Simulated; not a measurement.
Structure data:

```
CELL_PARAMETERS angstrom
2.80729 0.00000 0.00000
0.00000 2.80729 0.00000
0.00000 0.00000 24.92528
ATOMIC_POSITIONS crystal
Pt 0.50000 0.50000 0.30333
Pt 0.00000 0.00000 0.38105
Pt 0.50000 0.50000 0.46026
Pt 0.00000 0.00000 0.53974
Pt 0.50000 0.50000 0.61895
Pt 0.00000 0.00000 0.69667
```

Before looking at a picture, describe the arrangement of atoms.

Answer. The element is platinum. The cell holds six atoms. Pt takes three kinds of site: two a cell with eight Pt at 2.77 to 2.81 Å; two a cell with twelve Pt in a cuboctahedral arrangement at 2.77 to 2.81 Å; two a cell with twelve Pt in a cuboctahedral arrangement at 2.80 to 2.81 Å. The contacts within bonding distance build Pt layers parallel to (001).

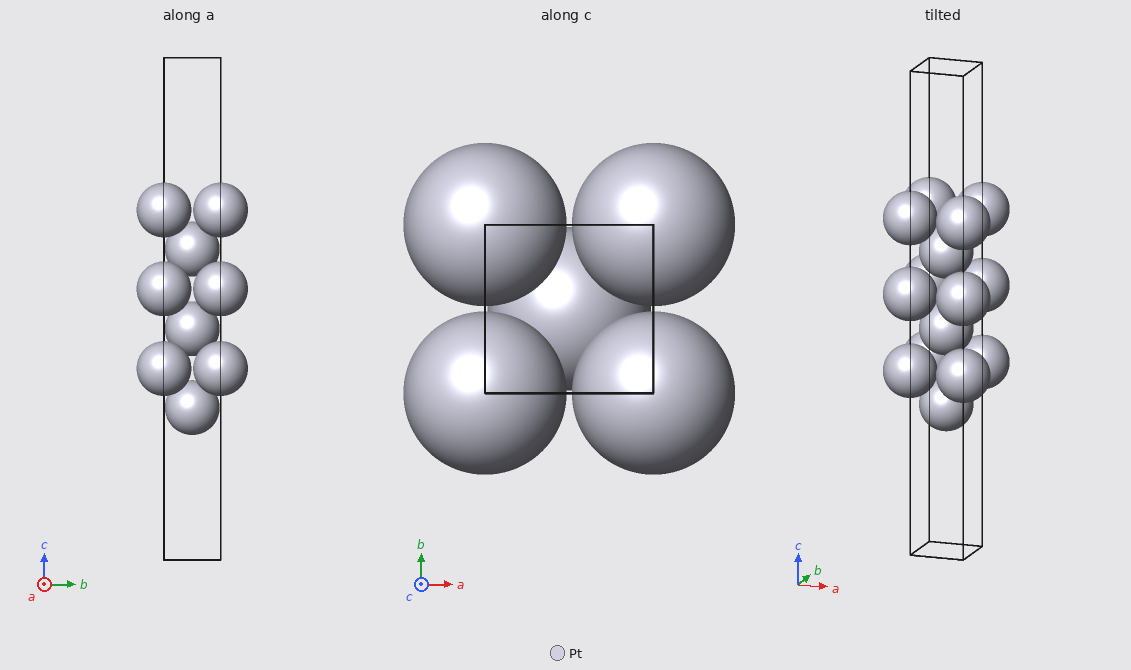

A space-filling picture of a crystal structure, seen along the a axis, along the c axis and slightly off an axis. The simulation cell is outlined; an atom on or near a face, edge or corner is repeated at each equivalent position.

The structure was taken from the standard structure of this element; a slab was cut from it. The atoms were relaxed in a fixed cell with DFT PBE, scalar-relativistic, plane waves, PAW.

A run of the PBE relaxation behind this (6 atoms in its input) took 87 s of wall time on 2 threads of Arm Neoverse V1, with a peak memory of 0.59 GiB. Command: `dft run input.yaml --threads 2 --pin off --max-ram 5632MiB --backend cpu --events-out ev --progress --plain --runs-dir out`. The host was shared with other jobs. The program was a development build.
